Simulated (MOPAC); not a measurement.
# GeN2H4 (SMILES [NH2][Ge][NH2]): PM6-D3

What is the adiabatic ionisation energy of GeN2H4 at PM6-D3? 

The results are computed with MOPAC 23.2.5.

7 further runs of the same task are left out: 7 set aside as unsound or not needed.

### Step 1. The structure to begin with

GeN2H4 has 7 atoms, charge 0, and is taken as a singlet. As SMILES, `[NH2][Ge][NH2]`. All atoms were displaced at random from a relaxed shape. The run starts from this shape.

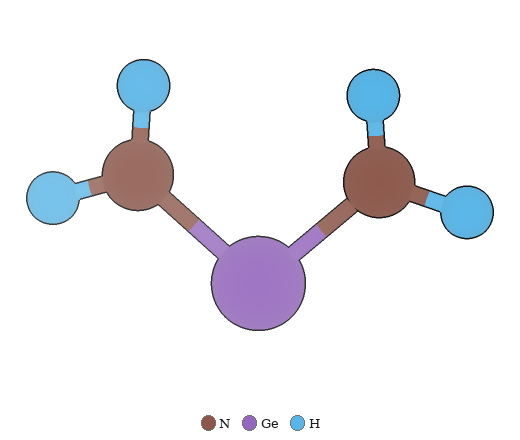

The structure, seen from a chosen angle (nitrogen brown, germanium purple, hydrogen blue).

### Step 2. A structure relaxation at PM6-D3

Contents of job.mop:

```
PM6-D3 CYCLES=300 GNORM=0.02 EF MULLIK DISP GRADIENTS AUX(PRECISION=6) THREADS=1

[NH2][Ge][NH2]
N -1.162683 1 0.096559 1 -0.679217 1
Ge -0.052106 1 -1.228945 1 -0.102271 1
N 1.189910 1 -0.171543 1 0.675761 1
H -2.041474 1 -0.123567 1 -1.187600 1
H -1.051966 1 1.069166 1 -0.560355 1
H 1.197852 1 0.853935 1 0.715295 1
H 2.015188 1 -0.546632 1 1.093765 1
```

On the command line:

```
$ mopac job.mop
```

job.out:

```text
MOPAC v23.2.5
PM6-D3 CALCULATION RESULTS
[...]
 *  GNORM      - EXIT WHEN GRADIENT NORM DROPS BELOW 0.020
[...]
           Empirical Formula: H4 N2 Ge  =     7 atoms
      MOLECULAR POINT GROUP   :   C2v
[...]
 CYCLE:     1 TIME:   0.008 TIME LEFT:  2.00D  GRAD.:    63.586 HEAT:  5.303525
[...]
 CYCLE:    28 TIME:   0.000 TIME LEFT:  2.00D  GRAD.:     0.017 HEAT:  3.079629
[...]
     SCF FIELD WAS ACHIEVED
[...]
                              SUM =          3.07963 KCAL/MOL = FINAL HEAT OF FORMATION
          TOTAL ENERGY            =       -494.12480 EV
          ELECTRONIC ENERGY       =      -1284.47428 EV
          CORE-CORE REPULSION     =        790.34949 EV
          COSMO AREA              =        101.00 SQUARE ANGSTROMS
          COSMO VOLUME            =         87.78 CUBIC ANGSTROMS
          GRADIENT NORM           =          0.01683          =       0.00636 PER ATOM
          IONIZATION POTENTIAL    =          8.318584 EV
          HOMO LUMO ENERGIES (EV) =         -8.319  0.504
          NO. OF FILLED LEVELS    =          9
          MOLECULAR WEIGHT        =        104.6350         POINT GROUP:  C2v
[...]
                             CARTESIAN COORDINATES
   1    N       -1.181881890     0.050698721    -0.688037141
   2   Ge       -0.052561252    -1.179423572    -0.100409693
   3    N        1.206469265    -0.204085864     0.672650705
   4    H       -2.033902256    -0.144108564    -1.187573522
   5    H       -1.083947323     1.046309638    -0.581856945
   6    H        1.226279375     0.799852085     0.734292121
   7    H        2.024873849    -0.577140115     1.124922278
           Empirical Formula: H4 N2 Ge  =     7 atoms
      MOLECULAR POINT GROUP   :   C2v
[...]
              NET ATOMIC CHARGES AND DIPOLE CONTRIBUTIONS
  ATOM NO.   TYPE          CHARGE      No. of ELECS.   s-Pop       p-Pop
    1          N          -0.707166        5.7072     1.51605     4.19111
    2         Ge           0.519006        3.4810     1.66814     1.81285
    3          N          -0.707200        5.7072     1.51607     4.19113
    4          H           0.234060        0.7659     0.76594
    5          H           0.213617        0.7864     0.78638
    6          H           0.213616        0.7864     0.78638
    7          H           0.234067        0.7659     0.76593
 DIPOLE           X         Y         Z       TOTAL
 POINT-CHG.    -0.079    -1.336    -0.112     1.343
 HYBRID         0.199     3.382     0.284     3.400
 SUM            0.120     2.046     0.172     2.057
[...]
 * JOB ENDED NORMALLY *
[...]
```

Wall time 0.08 s (1 thread of Arm Neoverse N1, shared host).

Steps, from the record of the run:

```csv
step,energy from the first frame kept (eV),largest force (eV/Å)
0,0.0000,1.7564
2,-0.0877,0.5985
4,-0.0939,0.0784
6,-0.0947,0.0597
8,-0.0953,0.0395
10,-0.0957,0.0317
12,-0.0961,0.0417
14,-0.0963,0.0177
16,-0.0964,0.0141
18,-0.0964,0.0076
20,-0.0964,0.0098
22,-0.0964,0.0041
24,-0.0964,0.0011
26,-0.0964,0.0007
27,-0.0964,0.0004
```

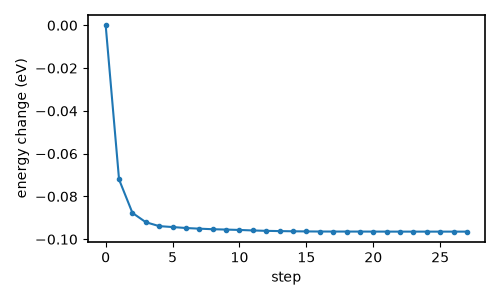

Energy along the run.

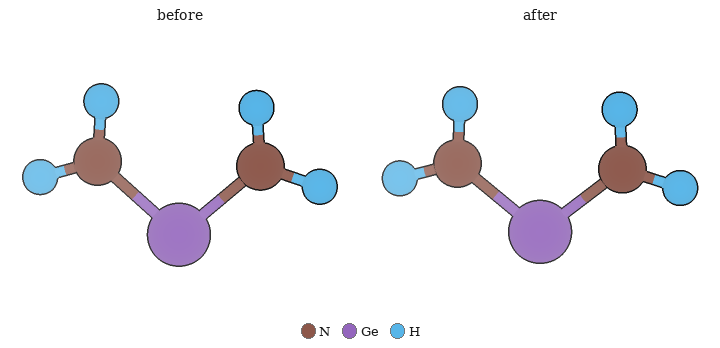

Before and after, at one scale.

After the run. Bond lengths: N1–Ge2 1.770 Å, Ge2–N3 1.770 Å, N1–H4 1.007 Å, N1–H5 1.006 Å, N3–H6 1.006 Å, N3–H7 1.007 Å. Angles: N1–Ge2–N3 102.5°, Ge2–N1–H4 124.8°, Ge2–N1–H5 126.2°, Ge2–N3–H6 126.2°, Ge2–N3–H7 124.8°, H4–N1–H5 109.0°, H6–N3–H7 109.0°.

### Step 3. The doublet cation: a geometry optimisation at PM6-D3

Contents of mol.mop:

```
PM6-D3 DOUBLET CYCLES=300 GNORM=0.05 DISP CHARGE=1 UHF AUX(PRECISION=6) T=10M THREADS=1
GeH4N2 charge 1

N -1.181882 1 0.050699 1 -0.688037 1
Ge -0.052561 1 -1.179424 1 -0.100410 1
N 1.206469 1 -0.204086 1 0.672651 1
H -2.033902 1 -0.144109 1 -1.187574 1
H -1.083947 1 1.046310 1 -0.581857 1
H 1.226279 1 0.799852 1 0.734292 1
H 2.024874 1 -0.577140 1 1.124922 1
```

On the command line:

```
$ mopac mol.mop
```

mol.out:

```text
MOPAC v23.2.5
PM6-D3 CALCULATION RESULTS
[...]
 *  GNORM      - EXIT WHEN GRADIENT NORM DROPS BELOW 0.050
[...]
           Empirical Formula: H4 N2 Ge  =     7 atoms
      MOLECULAR POINT GROUP   :   C2v
[...]
 CYCLE:     1 TIME:   0.008 TIME LEFT: 10.00M  GRAD.:   109.837 HEAT:  192.8478
[...]
 CYCLE:    30 TIME:   0.000 TIME LEFT: 10.00M  GRAD.:     0.046 HEAT:  179.5042
[...]
     SCF FIELD WAS ACHIEVED
[...]
                              SUM =        179.50422 KCAL/MOL = FINAL HEAT OF FORMATION
          TOTAL ENERGY            =       -486.48168 EV
          ELECTRONIC ENERGY       =      -1263.42397 EV
          CORE-CORE REPULSION     =        776.94229 EV
          COSMO AREA              =         99.99 SQUARE ANGSTROMS
          COSMO VOLUME            =         85.89 CUBIC ANGSTROMS
          GRADIENT NORM           =          0.04609          =       0.01742 PER ATOM
          IONIZATION POTENTIAL    =         13.681598 EV
          ALPHA SOMO LUMO (EV)    =        -13.682 -5.382
          BETA  SOMO LUMO (EV)    =        -15.228 -6.740
          NO. OF ALPHA ELECTRONS  =          9
          NO. OF BETA  ELECTRONS  =          8
          MOLECULAR WEIGHT        =        104.6350         POINT GROUP:  C2
[...]
                             CARTESIAN COORDINATES
   1    N       -1.298447124    -0.018901815    -0.723035166
   2   Ge       -0.038328011    -0.996532499    -0.089586939
   3    N        1.309623600    -0.295607063     0.701183889
   4    H       -2.247796223    -0.352850701    -0.930820735
   5    H       -1.148620376     0.825046910    -1.291749031
   6    H        1.250910961     0.469921128     1.385720072
   7    H        2.208013594    -0.768677605     0.858884185
           Empirical Formula: H4 N2 Ge  =     7 atoms
      MOLECULAR POINT GROUP   :   C2
[...]
              NET ATOMIC CHARGES AND DIPOLE CONTRIBUTIONS
  ATOM NO.   TYPE          CHARGE      No. of ELECS.   s-Pop       p-Pop
    1          N          -0.634218        5.6342     1.53673     4.09749
    2         Ge           1.151672        2.8483     1.41349     1.43484
    3          N          -0.637997        5.6380     1.53410     4.10390
    4          H           0.284892        0.7151     0.71511
    5          H           0.274931        0.7251     0.72507
    6          H           0.275303        0.7247     0.72470
    7          H           0.285417        0.7146     0.71458
 DIPOLE           X         Y         Z       TOTAL
 POINT-CHG.    -0.064    -0.860    -0.100     0.868
 HYBRID         0.086     1.465     0.142     1.474
 SUM            0.023     0.605     0.042     0.607
[...]
                    (S**2)  =    0.775594
[...]
 * JOB ENDED NORMALLY *
[...]
```

It took 0.1 s on 1 thread of Arm Neoverse N1, shared host.

Step by step:

```csv
step,energy from the first frame kept (eV),largest force (eV/Å)
0,0.0000,3.4556
2,-0.2619,0.5570
4,-0.2900,0.3681
6,-0.3502,0.5589
8,-0.4225,0.5976
10,-0.4784,0.4503
12,-0.4943,0.3337
14,-0.5150,0.2961
16,-0.5470,0.4629
18,-0.5714,0.2136
20,-0.5773,0.1101
22,-0.5785,0.0216
24,-0.5786,0.0088
26,-0.5786,0.0038
28,-0.5786,0.0023
29,-0.5786,0.0011
```

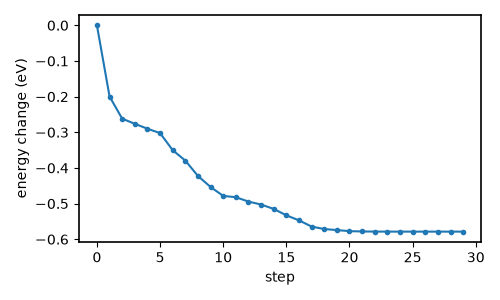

Energy along the run.

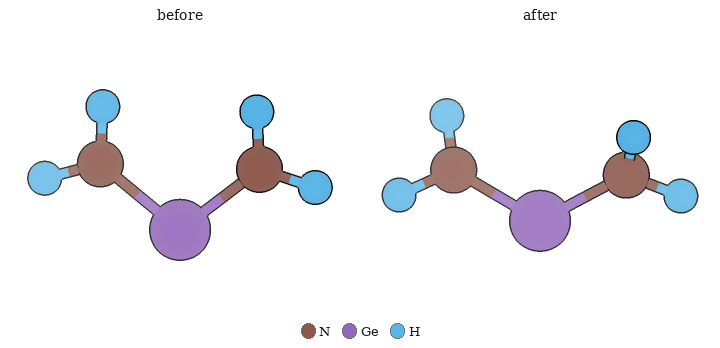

Before and after, at one scale.

After the run. Bond lengths: N1–Ge2 1.716 Å, Ge2–N3 1.713 Å, N1–H4 1.028 Å, N1–H5 1.029 Å, N3–H6 1.029 Å, N3–H7 1.028 Å. Angles: N1–Ge2–N3 121.0°, Ge2–N1–H4 124.6°, Ge2–N1–H5 124.4°, Ge2–N3–H6 124.5°, Ge2–N3–H7 124.8°, H4–N1–H5 106.8°, H6–N3–H7 106.9°.

### Step 4. What came out

Level: PM6-D3.

| quantity | value |
| --- | --- |
| run 1, PM6-D3: total energy at the end | -18.15875 Eh |
| run 1, PM6-D3: dipole moment | 2.06 D |
| run 1, PM6-D3: HOMO energy | -8.32 eV |
| run 1, PM6-D3: LUMO energy | 0.50 eV |
| run 1, PM6-D3: HOMO–LUMO gap | 8.82 eV |
| run 1, PM6-D3: dispersion energy | -2.10 kJ/mol |
| run 1, PM6-D3: heat of formation | 3.1 kcal/mol |
| doublet cation: total energy at the end | -17.87787 Eh |
| doublet cation: HOMO energy (over α and β) | -13.68 eV |
| doublet cation: LUMO energy (over α and β) | -6.74 eV |
| doublet cation: dispersion energy | -1.53 kJ/mol |
| doublet cation: heat of formation | 179.5 kcal/mol |
| doublet cation: ⟨S²⟩ | 0.776 |
| adiabatic ionisation energy (to the doublet cation, no zero-point term) | 7.650 eV |

The adiabatic ionisation energy (to the doublet cation, no zero-point term) is 7.65 eV (176 kcal/mol). The optimisation (run 1, PM6-D3) took 27 steps and changed the energy by -0.096 eV. The optimisation (doublet cation) took 29 steps and changed the energy by -0.579 eV.
